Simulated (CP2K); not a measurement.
**C4H4F (SMILES [H]/[C]=C1/CC1F): PM3**

Aim: the energy difference between two shapes of C4H4F at PM3, from 2 runs. 

The results are computed with CP2K 2026.2.

2 further runs of the same task are left out: 2 set aside as unsound or not needed.

## 1. The molecule

C4H4F has 9 atoms, charge 0, and is taken as a doublet. As SMILES, `[H]/[C]=C1/CC1F`. The shape is that of a GFN2-xTB optimisation.

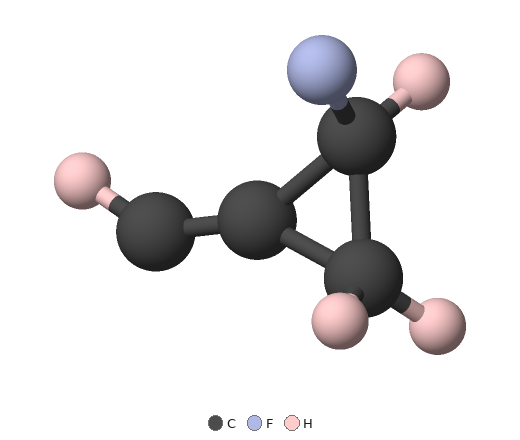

The structure, seen from a chosen angle (carbon dark grey, fluorine light blue, hydrogen pink).

## 2. The energy at PM3

calc.inp reads:

```
&GLOBAL
   PROJECT calc
   RUN_TYPE ENERGY
   PRINT_LEVEL MEDIUM
&END GLOBAL

&FORCE_EVAL
   METHOD QS
   &DFT
      MULTIPLICITY 2
      UKS T
      &QS
         METHOD PM3
         EPS_DEFAULT 1.0E-10
         &SE
            &COULOMB
               CUTOFF [angstrom] 50
               RC_RANGE [angstrom] 0
            &END COULOMB
            &EXCHANGE
               CUTOFF [angstrom] 50
               RC_RANGE [angstrom] 0
            &END EXCHANGE
         &END SE
      &END QS
      &POISSON
         PERIODIC NONE
         POISSON_SOLVER ANALYTIC
      &END POISSON
      &SCF
         SCF_GUESS ATOMIC
         EPS_SCF 1.0E-06
         MAX_SCF 150
         ADDED_MOS 2
         &DIAGONALIZATION
            ALGORITHM STANDARD
         &END DIAGONALIZATION
         &MIXING
            METHOD DIRECT_P_MIXING
            ALPHA 0.4
         &END MIXING
      &END SCF
      &PRINT
         &MOMENTS
            PERIODIC F
            REFERENCE COM
            MAX_MOMENT 1
         &END MOMENTS
         &MO ON
            ENERGIES T
            OCCUPATION_NUMBERS T
            NDIGITS 6
            &EACH
               QS_SCF 0
            &END EACH
            ADD_LAST NUMERIC
         &END MO
         &HIRSHFELD OFF
         &END HIRSHFELD
      &END PRINT
   &END DFT
   &SUBSYS
      &CELL
         ABC 19.3 19.1 19.7
         PERIODIC NONE
      &END CELL
      &COORD
         C      8.795075    10.475770    11.375210
         C      9.271955     9.880060    10.370520
         C     10.343055     9.063820     9.748980
         C      9.211005     9.528470     8.890760
         F      9.443025    10.518100     7.987690
         H      7.998445    11.087270    11.712310
         H     11.301555     9.544190     9.608590
         H     10.398865     8.012730     9.995040
         H      8.441775     8.855880     8.531500
      &END COORD
   &END SUBSYS
&END FORCE_EVAL
```

On the command line:

```bash
$ OMP_NUM_THREADS=1 cp2k.psmp -i calc.inp > calc.out 2>&1
```

The log of the run:

```text
CP2K| version string:                                       CP2K version 2026.2
[...]
 GLOBAL| Method name                                                        CP2K
[...]
 GLOBAL| Run type                                                         ENERGY
[...]
                             - Atoms:                                          9
[...]
                             - Spherical basis functions:                     24
[...]
 Number of electrons:                                                         14
[...]
     1 P_Mix/Diag. 0.40E+00    0.0     0.38764519       -28.9892545509 -2.90E+01
[...]
    23 DIIS/Diag.  0.14E-06    0.0     0.00000077       -35.7260565344 -4.89E-12
  *** SCF run converged in    23 steps ***
  Core-core repulsion energy [eV]:                           1839.63420777270790
  Core Hamiltonian energy [eV]:                             -1569.26874332742227
  Two-electron integral energy [eV]:                        -2485.04180496739946
  Electronic energy [eV]:                                   -2811.78964581112223
  Total energy [eV]:                                         -972.15543803841422
  Atomic reference energy [eV]:                               974.22865912982365
  Heat of formation [kcal/mol]:                                47.80961793249580
[...]
 SE_DIPOLE| Moment [Debye]          0.46907856       1.05339460      -0.32717599
 SE_DIPOLE| Derivative [a.u.]       0.00000000       0.00000000       0.00000000
 ENERGY| Total FORCE_EVAL ( QS ) energy [hartree]            -35.726056534393550
[...]
```

Wall time 0.5 s (1 thread of Arm Neoverse N1, shared host); peak memory 0.14 GiB.

## 3. The distorted shape, same level

qs.inp reads:

```
&GLOBAL
  PROJECT qs
  RUN_TYPE ENERGY
  PRINT_LEVEL MEDIUM
&END
&FORCE_EVAL
  METHOD Quickstep
  &DFT
    CHARGE 0
    MULTIPLICITY 2
    UKS T
    &QS
      METHOD PM3
      EPS_DEFAULT 1.0E-10
      &SE
        &COULOMB
          CUTOFF [angstrom] 50
          RC_RANGE [angstrom] 0
        &END
        &EXCHANGE
          CUTOFF [angstrom] 50
          RC_RANGE [angstrom] 0
        &END
      &END
    &END
    &POISSON
      PERIODIC NONE
      POISSON_SOLVER ANALYTIC
    &END
    &SCF
      SCF_GUESS ATOMIC
      EPS_SCF 1.0E-06
      MAX_SCF 150
      ADDED_MOS 2
      &DIAGONALIZATION
        ALGORITHM STANDARD
      &END
      &MIXING
        METHOD DIRECT_P_MIXING
        ALPHA 0.4
      &END
    &END
    &PRINT
      &MOMENTS
        PERIODIC F
        REFERENCE COM
        MAX_MOMENT 1
      &END
      &MO ON
        ENERGIES T
        OCCUPATION_NUMBERS T
        NDIGITS 6
        &EACH
          QS_SCF 0
        &END
        ADD_LAST NUMERIC
      &END
      &HIRSHFELD OFF
      &END
    &END
  &END
  &SUBSYS
    &CELL
      ABC [angstrom] 19.3 19.2 19.7
      PERIODIC NONE
    &END
    &COORD
      C      8.716900    10.483176    11.467604
      C      9.158462     9.995072    10.428029
      C     10.204728     9.247695     9.783851
      C      9.174507     9.642778     8.961449
      F      9.278233    10.498037     7.999350
      H      8.021049    11.179930    11.700650
      H     11.278951     9.642780     9.716572
      H     10.380494     8.020070    10.024245
      H      8.364920     8.957016     8.595269
    &END
  &END
&END
```

On the command line:

```bash
$ OMP_NUM_THREADS=1 cp2k.psmp qs.inp > qs.out
```

The log of the run:

```text
CP2K| version string:                                       CP2K version 2026.2
[...]
 GLOBAL| Method name                                                        CP2K
[...]
 GLOBAL| Run type                                                         ENERGY
[...]
                             - Atoms:                                          9
[...]
                             - Spherical basis functions:                     24
[...]
 Number of electrons:                                                         14
[...]
     1 P_Mix/Diag. 0.40E+00    0.0     0.40308854       -28.8689609786 -2.89E+01
[...]
    23 DIIS/Diag.  0.25E-06    0.0     0.00000061       -35.6819493148 -1.30E-11
  *** SCF run converged in    23 steps ***
  Core-core repulsion energy [eV]:                           1859.94013842750383
  Core Hamiltonian energy [eV]:                             -1569.39223991513927
  Two-electron integral energy [eV]:                        -2523.00623613780135
  Electronic energy [eV]:                                   -2830.89535798404040
  Total energy [eV]:                                         -970.95521955653624
  Atomic reference energy [eV]:                               974.22865912982365
  Heat of formation [kcal/mol]:                                75.48731583547037
[...]
 SE_DIPOLE| Moment [Debye]          0.04115131       0.88349041      -0.03246753
 SE_DIPOLE| Derivative [a.u.]       0.00000000       0.00000000       0.00000000
 ENERGY| Total FORCE_EVAL ( QS ) energy [hartree]            -35.681949314848787
[...]
```

Wall time 0.51 s (1 thread of Arm Neoverse N1, shared host); peak memory 0.14 GiB.

## 4. Summary of results

Level: PM3.

| quantity | value |
| --- | --- |
| first shape: total energy | -35.72606 Eh |
| first shape: dipole moment | 1.20 D |
| first shape: HOMO energy (highest over α and β) | -9.59 eV |
| first shape: LUMO energy (lowest over α and β) | -0.09 eV |
| first shape: heat of formation | 47.8 kcal/mol |
| distorted shape: total energy | -35.68195 Eh |
| distorted shape: dipole moment | 0.89 D |
| distorted shape: HOMO energy (highest over α and β) | -9.51 eV |
| distorted shape: LUMO energy (lowest over α and β) | -0.16 eV |
| distorted shape: heat of formation | 75.5 kcal/mol |
| energy change with the atoms displaced | 1.200 eV |

With the atoms displaced the energy rises by 1.20 eV (116 kJ/mol). The first shape isn't relaxed at this level, so the change isn't measured from a minimum.
